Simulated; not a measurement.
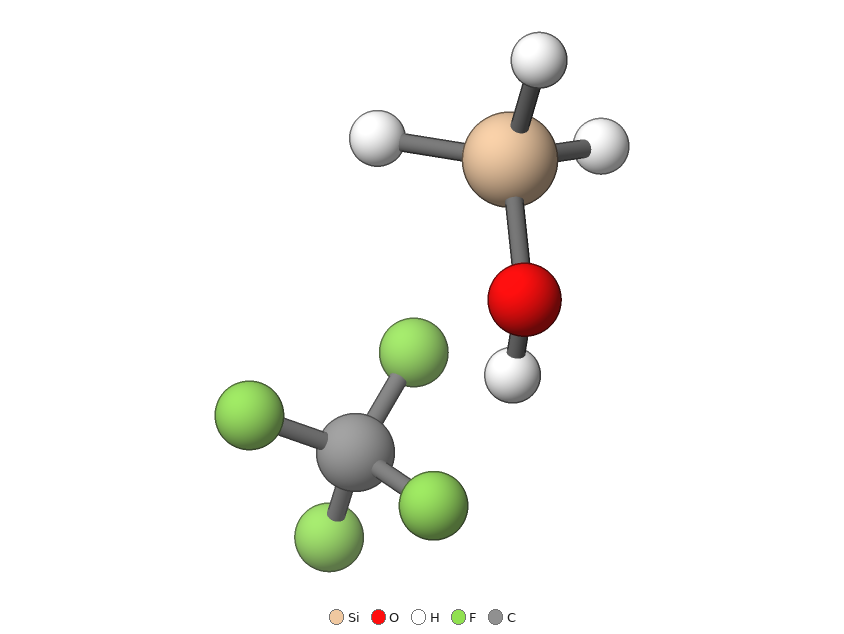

The computed structure is the end point of a PBE-D4/def2-SVP optimisation. No frequency run is at hand to confirm it as a minimum. Properties computed with RKS PBE-D4/def2-SVP.

**What is the dispersion correction?**

−17.1 kJ/mol.

**Give the dipole moment at this level.**

1.92 D.

Time and hardware: the run behind this (11 atoms in its input) took 41 s of wall time on 2 threads of AMD EPYC 7R13. The host was shared, so the time is rough. The program was a development build.
